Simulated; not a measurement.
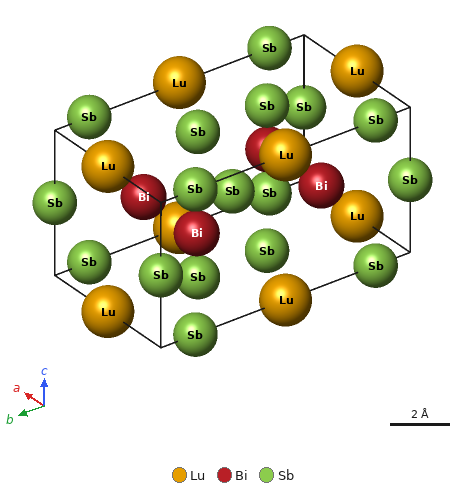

Figure 1. The structure as given in the input (spheres-only view of the cell 2 times as large as that of the calculation, set on its symmetry axes, seen at an oblique angle). An atom can appear more than once, as a periodic image.

**Single-point calculation, with input and output: LuBi₂Sb₃**

- system: LuBi₂Sb₃ (Cmmm, 6 atoms in the cell)
- method: DFT, r2SCAN+rVV10, plane waves, PAW, no spin polarisation

The structure was built on a prototype by a generator; it need not be a known phase. The geometry comes from this level: r2scan-rvv10.

The input:
```yaml
crystal:
  lattice:
    - [3.0485809299, -5.3624527054, 0.0]
    - [3.0485809299, 5.3624527054, 0.0]
    - [0.0, 0.0, 5.8156881645]
  atoms:
    - { symbol: Lu, position: [0.5, 0.5, 0.0] }
    - { symbol: Bi, position: [0.0, 0.5, 0.5] }
    - { symbol: Bi, position: [0.5, 0.0, 0.5] }
    - { symbol: Sb, position: [0.1385357466, 0.8614642534, 0.0] }
    - { symbol: Sb, position: [0.8614642534, 0.1385357466, 0.0] }
    - { symbol: Sb, position: [0.0, 0.0, 0.5] }
kpoints:
  mp_grid: { grid: [6, 6, 6] }
  band_path:
    path:
      - [0.0, 0.0, 0.0]
      - [-0.5, 0.5, 0.0]
      - [-0.3307994707, 0.6692005293, 0.0]
      - [0.3307994707, 0.3307994707, 0.0]
      - [0.0, 0.0, 0.5]
      - [0.3307994707, 0.3307994707, 0.5]
      - [-0.3307994707, 0.6692005293, 0.5]
      - [-0.5, 0.5, 0.5]
      - [0.0, 0.5, 0.0]
    npoints: 1
hamiltonian:
  xc: r2scan
  dispersion: rvv10
scf:
  occupations: { method: fermi_dirac, width: 0.03 }
  n_extra_bands: 5
output:
  forces: true
  stress: true
  eigenvalues: true
  write_density: true
  write_potential: true
  elf: true
  volumetric_format: npy
```

Run on 2 threads of Arm Neoverse V2, 24 GiB of memory available, shared host.

Launched with:
```bash
dft run input.yaml --threads 2 --pin off --max-ram 2211MiB --backend cpu --events-out ev --progress --plain --runs-dir out
```

What the program printed:
```
scf.n_extra_bands = 5 over 50 filled bands (N_el = 100.0): the run solves 55 bands
Engine: dft, aarch64-unknown-linux-gnu
Pseudopotentials: kind: paw
Pseudopotential: Lu, paw, valence charge 25, recommended cutoff 500 eV (meta_gga), Lu.paw
Pseudopotential: Bi, paw, valence charge 15, recommended cutoff 500 eV (meta_gga), Bi.paw
Pseudopotential: Sb, paw, valence charge 15, recommended cutoff 500 eV (meta_gga), Sb.paw
Functional definition: r2SCAN+rVV10
  parameter k0 = 0.174
  parameter k1 = 0.065
  parameter a1 = 4.9479
  exchange = r2scan_x(k0 = k0, k1 = k1, a1 = a1)
  correlation = r2scan_c + rvv10(11.95, 0.0093)
Crystal: 6 atoms, lattice volume = 190.148 Å³
Basis set: ecut = 500 eV, 4849 PW (Γ), exchange–correlation on 216×216×192 points (64 copies of the dense FFT grid, shifted against one another)
Bands: 55, of which v1, the nominal top of the filled ones, is band 50 counted from 1 (49 counted from 0)
Symmetry: 8 space group operations
Space group: Cmmm (ITA 65), of the structure as read, at distance tolerance 5.8e-5 Å
k-points: 52 of 216
Non-local potential: Lu, projectors of the file, l = 0: 3, l = 1: 2, l = 2: 2, l = 3: 3
Non-local potential: Bi, projectors of the file, l = 0: 2, l = 1: 2, l = 2: 2, l = 3: 2
Non-local potential: Sb, projectors of the file, l = 0: 2, l = 1: 2, l = 2: 2, l = 3: 2
PAW form: soft (Blöchl's): semilocal exchange-correlation on the pseudo side does not see the compensation charge
rVV10 density: all electrons in the spheres
PAW frozen core: Lu, regenerated for the run's functional (the file was generated under x = pbe(κ = 0.804, μ = 0.2195149727645171), c = pbe(β = 0.06672455060314922))
PAW frozen core: Bi, regenerated for the run's functional (the file was generated under x = pbe(κ = 0.804, μ = 0.2195149727645171), c = pbe(β = 0.06672455060314922))
PAW frozen core: Sb, regenerated for the run's functional (the file was generated under x = pbe(κ = 0.804, μ = 0.2195149727645171), c = pbe(β = 0.06672455060314922))
PAW one-centre angular grid: Lu, 974 points (default); XC on 160 Gauss nodes
PAW one-centre angular grid: Bi, 590 points (default); XC on 160 Gauss nodes
PAW one-centre angular grid: Sb, 590 points (default); XC on 160 Gauss nodes
Initial density: superposition of atomic densities (neutral atoms: chi_scale 0, normalization atom), corrected by the library's trained network
Initial wavefunctions: pseudopotential atomic-orbital guess
Functional: x = r2scan, c = r2scan + rvv10(b = 11.95, C = 0.0093); τ floored in thin density (d = 2e-4 eV/Å³)
SCF iter   1: F=—  HF=-59046.118638 eV  |F-HF|=—  |Δ(HF+E_count)|=         —  Δρ=5.77e-3  dr2=1.69e-1  dr2_τ=8.82e-3  ethr=1.77e-3  ⟨swp⟩=7.1  Hψ=11756  notcnv=0
preconditioner: auto → LDOS  [metal: Δε(μ)=0.017 eV  Ē_g=7.258 eV  σ=0.030 eV  W_gap=0.14  n_scr=46 (ndim 8)  ℏωp=17.5 eV  f_vac=0.011  D(μ)=3.26/eV (n_scr^D=20)  β→1.0]
SCF iter   2: F=—  HF=-59046.194485 eV  |F-HF|=—  |Δ(HF+E_count)|=   7.58e-2  Δρ=6.64e-3  dr2=6.44e-2  dr2_τ=7.40e-3  ethr=1.69e-4  ⟨swp⟩=3.9  Hψ=6687  notcnv=0  defer=6
SCF iter   3: F=—  HF=-59046.130218 eV  |F-HF|=—  |Δ(HF+E_count)|=   6.43e-2  Δρ=2.93e-3  dr2=1.08e-2  dr2_τ=2.57e-3  ethr=6.44e-5  ⟨swp⟩=3.9  Hψ=7601  notcnv=0  defer=8
SCF iter   4: F=—  HF=-59046.113017 eV  |F-HF|=—  |Δ(HF+E_count)|=   1.72e-2  Δρ=8.33e-4  dr2=1.97e-3  dr2_τ=3.37e-5  ethr=1.08e-5  ⟨swp⟩=3.0  Hψ=7171  notcnv=0  defer=8
SCF iter   5: F=—  HF=-59046.112219 eV  |F-HF|=—  |Δ(HF+E_count)|=   7.98e-4  Δρ=1.92e-4  dr2=9.35e-5  dr2_τ=2.76e-6  ethr=1.97e-6  ⟨swp⟩=2.0  Hψ=5465  notcnv=0  defer=8
SCF iter   6: F=—  HF=-59046.112169 eV  |F-HF|=—  |Δ(HF+E_count)|=   5.03e-5  Δρ=4.71e-5  dr2=6.29e-6  dr2_τ=1.33e-7  ethr=9.35e-8  ⟨swp⟩=2.0  Hψ=5445  notcnv=0  defer=8
SCF iter   7: F=—  HF=-59046.112173 eV  |F-HF|=—  |Δ(HF+E_count)|=   4.67e-6  Δρ=1.23e-5  dr2=5.46e-7  dr2_τ=1.48e-8  ethr=6.29e-9  ⟨swp⟩=2.0  Hψ=5473  notcnv=0  defer=8
SCF iter   8: F=-59046.112174 eV  HF=-59046.112174 eV  |F-HF|=5.24e-9  |Δ(HF+E_count)|=   2.58e-7  Δρ=3.55e-6  dr2=2.39e-8  dr2_τ=8.10e-10  ethr=1.00e-10  ⟨swp⟩=15.0  Hψ=32335  notcnv=0
SCF 1 converged in 8 iterations: F = -59046.112174 eV  dr2 = 2.39e-8
  Residual-converged pass: ⟨swp⟩=1.0  Hψ=3070  notcnv=0  max |occ|·‖R‖ = 7.1e-9 eV (tolerance 1.0e-8 eV)  dr2=2.39e-8  dr2_τ=8.10e-10  dr2_onsite=1.65e-8  max |Δocc| = 1.6e-10
  greatest PAW one-centre occupation: 0.996 electrons in one spin orbital (limit 2), on the Lu atom at site 0 (counted from 0), in its partial waves of l = 3
```

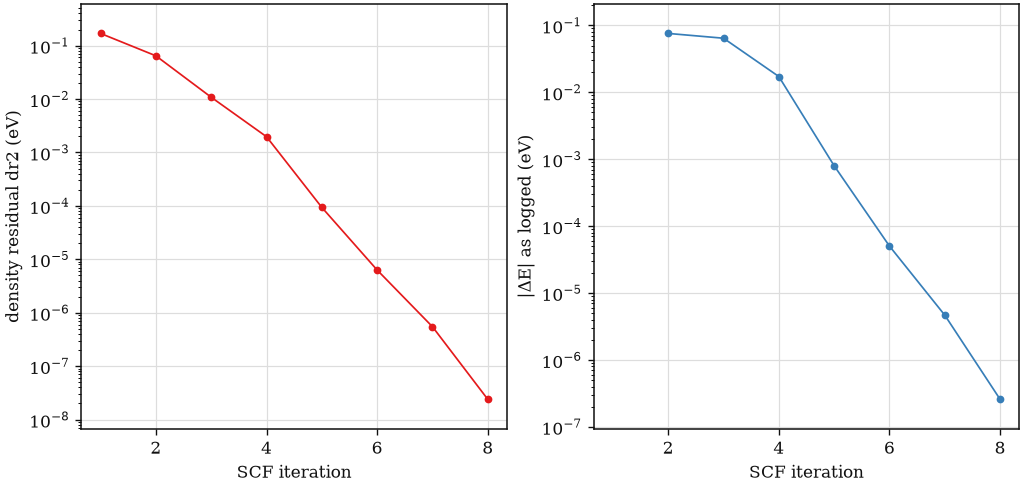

Figure 2. Convergence of the self-consistent field: density residual dr2 and size of the energy change against the SCF iteration. The residual falls at every step.

```
NSCF: frozen V_eff on 9 k-points
SCF converged after 8 iterations
Free energy (F): -59046.112174 eV
Harris-Foulkes:  -59046.112174 eV  (|F-HF|=5.24e-9)
Internal energy: -59046.099856 eV  (E = F + TS)
E sigma→0 (E₀):  -59046.106015 eV
Entropy (-TS):   -0.012318 eV (-2.053 meV/atom)
Fermi energy:    10.701092 eV
--- Per-component energies (eV) ---
  E_band       = -846.559800
  E_kinetic    = 1633.197781
  E_local      = -15342.617280  (includes V_loc(G=0)·N_el)
  E_nonlocal   = 2781.403521
  E_hartree    = 6337.059798
  E_xc         = -860.214945
  E_vxc        = -908.543102  (∫ρ·V_xc dr)
  E_paw        = -42563.859659  (= ΣΔE_a)
  E_vpaw       = -1742.998211  (= ΣTr[D̂ρ^β])
  E_aug_tail   = -0.000292  (compensation charges beyond the density's cutoff)
  E_vtau       = 58.883856  (kinetic-family band-sum trace: ∫τ·v_τ [+ j·A + Jᵃ·Aᵃ] dr)
  E_ewald      = -11035.015509
  E_core_change = 3.946728  (= ΣΔE_core)
  E_smearing   = -0.012318  (= −TS)
  E_closure    = 0.000000  (closes the sum)
  Σ components = -59046.112174   (vs F -59046.112174, Δ=0.00e0)
--- Forces (eV/Å), atoms counted from 1 ---
  atom   1  Lu     0.00000000     0.00000000     0.00000000
  atom   2  Bi     0.00000000    -0.00000000     0.00000000
  atom   3  Bi    -0.00000000     0.00000000     0.00000000
  atom   4  Sb     0.00000000     0.00028921     0.00000000
  atom   5  Sb     0.00000000    -0.00028921     0.00000000
  atom   6  Sb    -0.00000000     0.00000000     0.00000000
  max |Σ_I F_I| component: 2.60e-29 eV/Å
--- Stress (GPa, compression-positive) ---
        0.000659       0.000000       0.000000
        0.000000       0.006084       0.000000
        0.000000       0.000000       0.013876
  P = ⅓ Tr σ = 0.0069 GPa (0.069 kbar)
--- Band table (eV; the first three rows and the last of 52) ---
  k-point 0: bands = ["-49.1899", "-19.2730", "-19.2318", "-19.2276", "-19.2246", "-19.1841", "-19.1747", "-19.1507", "-19.1411", "-19.1401", "-19.1274", "-19.1261", "-19.1221", "-19.0677", "-19.0656", "-19.0465", "-19.0443", "-18.9929", "-18.9649", "-13.3637", "-13.1688", "-13.1341", "-13.0201", "-13.0165", "-13.0096", "-13.0092", "-12.9333", "-12.9152", "-12.7922", "-3.0700", "0.3857", "0.9472", "2.0012", "2.4622", "3.6836", "3.6856", "3.7219", "3.7385", "3.7453", "3.7911", "3.8006", "4.9860", "5.8492", "6.6303", "6.9846", "7.4503", "8.4718", "9.5809", "9.8112", "9.9777", "10.0243", "10.5824", "11.7122", "11.9324", "12.0442"]
  k-point 1: bands = ["-49.1899", "-19.2732", "-19.2374", "-19.2273", "-19.2273", "-19.1816", "-19.1749", "-19.1512", "-19.1409", "-19.1349", "-19.1330", "-19.1207", "-19.1181", "-19.0674", "-19.0666", "-19.0485", "-19.0443", "-18.9926", "-18.9649", "-13.3637", "-13.1688", "-13.1342", "-13.0201", "-13.0162", "-13.0096", "-13.0094", "-12.9332", "-12.9152", "-12.7920", "-2.9919", "0.1677", "0.9685", "2.1078", "2.2618", "3.6846", "3.6858", "3.7220", "3.7389", "3.7475", "3.7911", "3.8014", "5.4186", "5.7512", "6.7180", "6.9419", "6.9821", "8.0091", "9.5628", "10.1392", "10.2298", "10.6130", "11.2704", "11.4529", "12.1100", "12.4905"]
  k-point 2: bands = ["-49.1899", "-19.2739", "-19.2469", "-19.2325", "-19.2258", "-19.1793", "-19.1755", "-19.1520", "-19.1404", "-19.1364", "-19.1239", "-19.1177", "-19.1105", "-19.0686", "-19.0670", "-19.0530", "-19.0443", "-18.9921", "-18.9649", "-13.3636", "-13.1688", "-13.1345", "-13.0199", "-13.0157", "-13.0097", "-13.0096", "-12.9332", "-12.9152", "-12.7918", "-2.8054", "-0.3081", "1.0125", "2.1242", "2.3799", "3.6852", "3.6863", "3.7223", "3.7398", "3.7493", "3.7912", "3.8054", "4.6558", "6.2166", "6.9386", "7.0148", "7.4132", "7.4608", "8.9166", "10.5032", "11.0160", "11.5453", "11.8439", "11.9737", "12.3659", "12.5896"]
  k-point 51: bands = ["-49.1899", "-19.2753", "-19.2476", "-19.2356", "-19.2252", "-19.1768", "-19.1722", "-19.1531", "-19.1402", "-19.1393", "-19.1203", "-19.1173", "-19.0995", "-19.0727", "-19.0638", "-19.0549", "-19.0330", "-18.9995", "-18.9713", "-13.3641", "-13.1704", "-13.1356", "-13.0279", "-13.0141", "-13.0107", "-13.0100", "-12.9336", "-12.9152", "-12.7933", "-2.2053", "0.0665", "0.0814", "0.8371", "1.1583", "3.6854", "3.6871", "3.7213", "3.7387", "3.7482", "3.7907", "3.7909", "6.1214", "6.7090", "7.5149", "9.1342", "9.5729", "9.6453", "9.7054", "9.9101", "10.4775", "10.6008", "10.7990", "10.9543", "11.2788", "12.2778"]
```

File rho_z.tsv:
```
# z_ang	rho[e/angstrom^3]
# format = dft-planar-average/11
# lattice	3.048580930	-5.362452705	0.000000000
# lattice	3.048580930	5.362452705	0.000000000
# lattice	0.000000000	0.000000000	5.815688165
# sites	6
# site	71	3.048580930	0.000000000	0.000000000
# site	83	1.524290465	2.681226353	2.907844082
# site	83	1.524290465	-2.681226353	2.907844082
# site	51	3.048580930	3.876669927	0.000000000
# site	51	3.048580930	-3.876669927	0.000000000
# site	51	0.000000000	0.000000000	2.907844082
0.000000	1.787770e0
0.121160	1.661007e0
0.242320	1.341950e0
0.363481	9.644686e-1
0.484641	6.414928e-1
0.605801	4.165138e-1
0.726961	2.785882e-1
0.848121	1.986312e-1
0.969281	1.521237e-1
1.090442	1.243091e-1
1.211602	1.079683e-1
1.332762	1.001249e-1
1.453922	9.921961e-2
1.575082	1.051177e-1
1.696242	1.183888e-1
1.817403	1.410129e-1
1.938563	1.753973e-1
2.059723	2.281398e-1
2.180883	3.141690e-1
2.302043	4.423831e-1
2.423203	6.087384e-1
2.544364	7.992939e-1
2.665524	9.869793e-1
2.786684	1.129864e0
2.907844	1.183931e0
3.029004	1.129864e0
3.150164	9.869793e-1
3.271325	7.992939e-1
3.392485	6.087384e-1
3.513645	4.423831e-1
3.634805	3.141690e-1
3.755965	2.281398e-1
3.877125	1.753973e-1
3.998286	1.410129e-1
4.119446	1.183888e-1
4.240606	1.051177e-1
4.361766	9.921961e-2
4.482926	1.001249e-1
4.604086	1.079683e-1
4.725247	1.243091e-1
4.846407	1.521237e-1
4.967567	1.986312e-1
5.088727	2.785882e-1
5.209887	4.165138e-1
5.331047	6.414928e-1
5.452208	9.644686e-1
5.573368	1.341950e0
5.694528	1.661007e0
```

File v_z.tsv:
```
# z_ang	v_es[eV]	v_tot[eV]
# format = dft-planar-average/11
# xc	r2scan
# density_cutoff_ev	2500
# datasets	Lu=:simpson_from_first_knot:soft:shift=0	Bi=:simpson_from_first_knot:soft:shift=0	Sb=:simpson_from_first_knot:soft:shift=0
# lattice	3.048580930	-5.362452705	0.000000000
# lattice	3.048580930	5.362452705	0.000000000
# lattice	0.000000000	0.000000000	5.815688165
# sites	6
# site	71	3.048580930	0.000000000	0.000000000
# site	83	1.524290465	2.681226353	2.907844082
# site	83	1.524290465	-2.681226353	2.907844082
# site	51	3.048580930	3.876669927	0.000000000
# site	51	3.048580930	-3.876669927	0.000000000
# site	51	0.000000000	0.000000000	2.907844082
0.000000	-4.207547e-1	-1.348615e1
0.121160	-1.998500e-1	-1.316131e1
0.242320	4.485873e-1	-1.219737e1
0.363481	1.483805e0	-1.066787e1
0.484641	2.843614e0	-8.618507e0
0.605801	4.450004e0	-6.255881e0
0.726961	6.196620e0	-3.781293e0
0.848121	7.924611e0	-1.346354e0
0.969281	9.434341e0	8.061597e-1
1.090442	1.057641e1	2.386510e0
1.211602	1.133155e1	3.408949e0
1.332762	1.176509e1	4.040652e0
1.453922	1.192696e1	4.211325e0
1.575082	1.182383e1	3.961332e0
1.696242	1.143759e1	3.253933e0
1.817403	1.071840e1	2.130139e0
1.938563	9.602929e0	5.175680e-1
2.059723	8.051461e0	-1.666080e0
2.180883	6.042199e0	-4.391253e0
2.302043	3.681422e0	-7.486823e0
2.423203	1.253704e0	-1.054295e1
2.544364	-9.099256e-1	-1.321543e1
2.665524	-2.560455e0	-1.523639e1
2.786684	-3.571931e0	-1.648476e1
2.907844	-3.908929e0	-1.690700e1
3.029004	-3.571931e0	-1.648476e1
3.150164	-2.560455e0	-1.523639e1
3.271325	-9.099256e-1	-1.321543e1
3.392485	1.253704e0	-1.054295e1
3.513645	3.681422e0	-7.486823e0
3.634805	6.042199e0	-4.391253e0
3.755965	8.051461e0	-1.666080e0
3.877125	9.602929e0	5.175680e-1
3.998286	1.071840e1	2.130139e0
4.119446	1.143759e1	3.253933e0
4.240606	1.182383e1	3.961332e0
4.361766	1.192696e1	4.211325e0
4.482926	1.176509e1	4.040652e0
4.604086	1.133155e1	3.408949e0
4.725247	1.057641e1	2.386510e0
4.846407	9.434341e0	8.061597e-1
4.967567	7.924611e0	-1.346354e0
5.088727	6.196620e0	-3.781293e0
5.209887	4.450004e0	-6.255881e0
5.331047	2.843614e0	-8.618507e0
5.452208	1.483805e0	-1.066787e1
5.573368	4.485873e-1	-1.219737e1
5.694528	-1.998500e-1	-1.316131e1
```

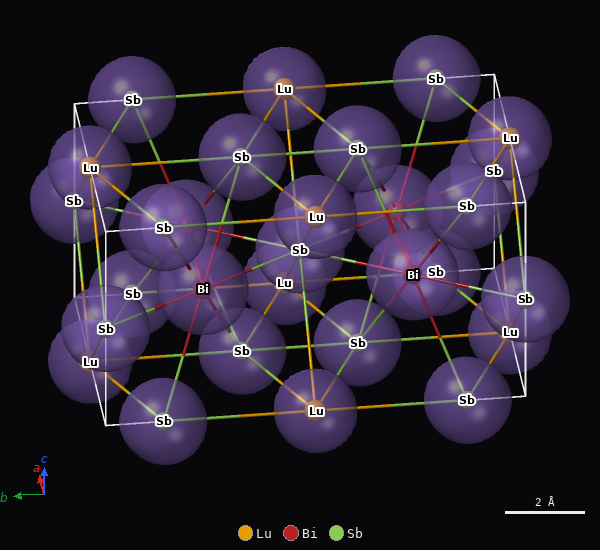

Figure 3. Isosurface of the valence charge density (pseudo) at 0.4 e/Å³ (purple), seen at an oblique angle. Sticks mark near contacts. The outline is the cell set on symmetry axes. At this value the density breaks into separate islands; it holds about 80 % of the electrons treated as valence (semicore included). It is pinched off along the Sb–Sb (2.97 Å), Bi–Bi (3.05 Å), Bi–Sb (3.08 Å) and Lu–Sb (3.39 Å) contacts. On the grid the lowest density along these lines, outside the cores, is 0.28 e/Å³ (Sb–Sb, 2.97 Å), 0.27 e/Å³ (Bi–Bi, 3.05 Å), 0.25 e/Å³ (Bi–Sb, 3.08 Å) and 0.15 e/Å³ (Lu–Sb, 3.39 Å). The fields are those of the smooth PAW valence density.

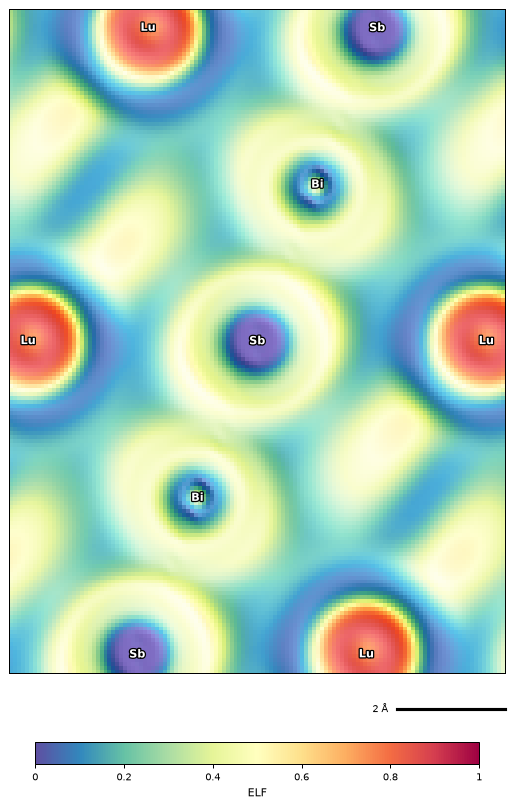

Figure 4. Electron localisation function on the (111) plane of the conventional cell. Atoms in the plane: Lu, Bi and Sb. Bi–Sb (3.08 Å): the ELF is about 0.40 at the midpoint. The strong features right at Lu lie inside the PAW spheres (semicore, d or f shells) and say nothing about bonding.

Summary:

- outcome: converged
- space group (tolerance 0.01 Å): Cmmm (65)
- electrons treated: 100
- free energy: −59046.1122 eV
- Fermi energy: 10.701 eV
- band gap: none (metallic)
- pressure: 0.01 GPa
- largest force (length of the vector): under 0.001 eV/Å
- wall time: 57 s (CPU time 1.9 min)
- peak memory: 1.4 GiB

Notes:

Spin–orbit coupling is left out, which matters for Bi.
